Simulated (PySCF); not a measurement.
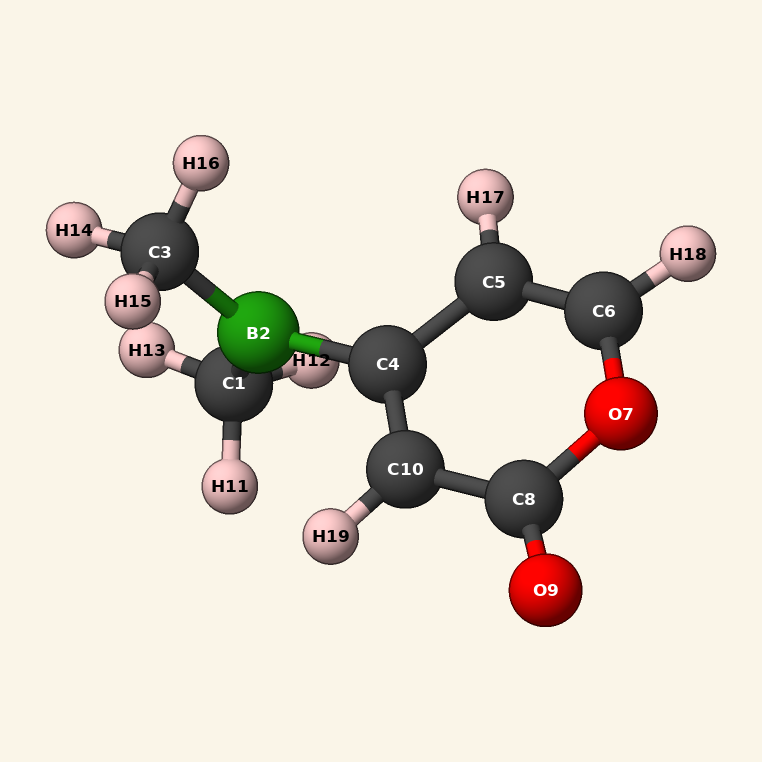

Every bond is drawn as one stick. The geometry was computed by an optimisation with GFN2-xTB. No frequency run is at hand to confirm it as a minimum. Computed with PBE0/pcSseg-1 (PySCF 2.14.0).

Question: Which bond between heavy atoms has the highest Mayer bond order?

Answer: C8–O9, 1.94, at a length of 1.206 Å.

Question: Which bond between heavy atoms has the lowest Mayer bond order?

Answer: B2–C4, 0.83, at 1.570 Å.

List the Mayer bond orders of C1–B2, B2–C3, B2–C4, C4–C5, C4–C10, C5–C6, C6–O7, O7–C8, C8–O9, C8–C10 (bonds between heavy atoms, one of each equivalent set). Atoms whose distances differ by more than 0.02 Å in this geometry are listed apart.

| bond | Mayer order | length (Å) |
| --- | --- | --- |
| C1–B2 | 1.07 | 1.572 |
| B2–C3 | 1.07 | 1.572 |
| B2–C4 | 0.83 | 1.570 |
| C4–C5 | 1.17 | 1.436 |
| C4–C10 | 1.62 | 1.361 |
| C5–C6 | 1.68 | 1.346 |
| C6–O7 | 1.09 | 1.331 |
| O7–C8 | 0.93 | 1.386 |
| C8–O9 | 1.94 | 1.206 |
| C8–C10 | 1.14 | 1.443 |

The geometry is semi-empirical. Around B such bond lengths and angles can be off by a tenth of an ångström or more and by several degrees, and values that hang on the shape move with them.

Time and hardware: the PBE0/pcSseg-1 NMR shielding run behind this (19 atoms in its input) took 52 s of wall time on one thread of Arm Neoverse V1, with a peak memory of 0.95 GiB. The host was shared with other jobs.
